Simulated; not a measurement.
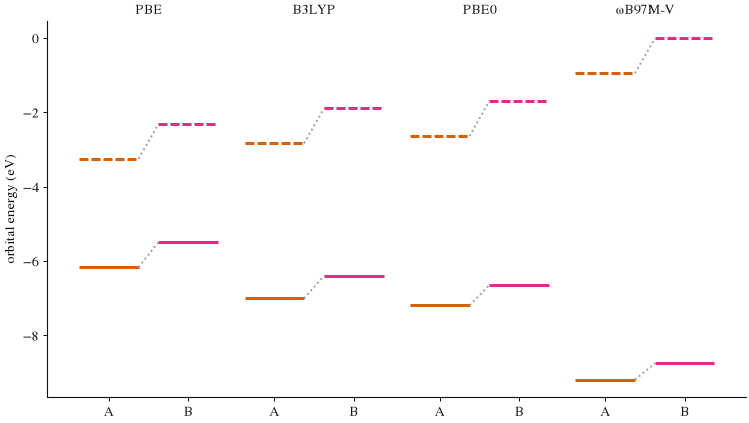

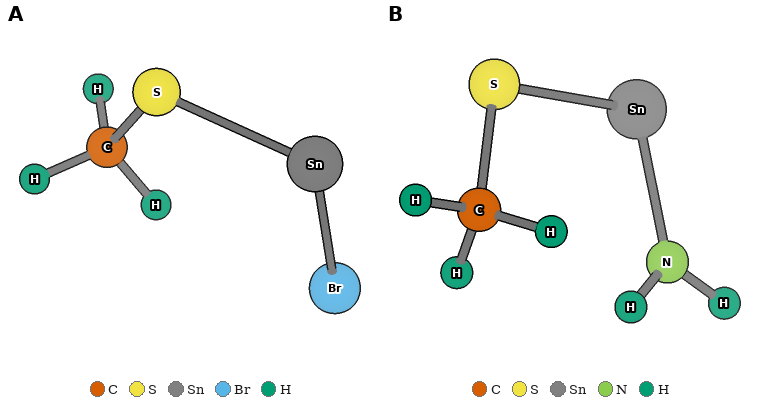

One change: A, CH₃BrSSn (SMILES C[S][Sn][Br]), becomes B, CH₅NSSn (SMILES C[S][Sn][NH2]). Br on Sn is replaced by NH₂. HOMO (solid) and LUMO (dashed) computed in def2-TZVPP at PBE0-D4/def2-TZVP geometries, both minima by their frequencies, gas phase.

What does the change do to HOMO and LUMO?

PBE: the HOMO rises by 0.67 eV, the LUMO rises by 0.93 eV, and the separation goes from 2.92 to 3.17 eV. B3LYP: the HOMO rises by 0.60 eV, the LUMO rises by 0.94 eV, and the separation goes from 4.17 to 4.50 eV. PBE0: the HOMO rises by 0.54 eV, the LUMO rises by 0.95 eV, and the separation goes from 4.55 to 4.95 eV. ωB97M-V: the HOMO rises by 0.44 eV, the LUMO rises by 0.94 eV, and the separation goes from 8.24 to 8.74 eV.

Do the functionals agree on the effect?

They agree on the direction for both levels; the HOMO shift lies between 0.44 and 0.67 eV and the LUMO shift between 0.93 and 0.95 eV, while the separations themselves differ by up to 5.6 eV between functionals.

Known limits of this run: core potentials past krypton; spin-orbit coupling is left out, and with Sn it can shift these values; one conformer of each flexible molecule.
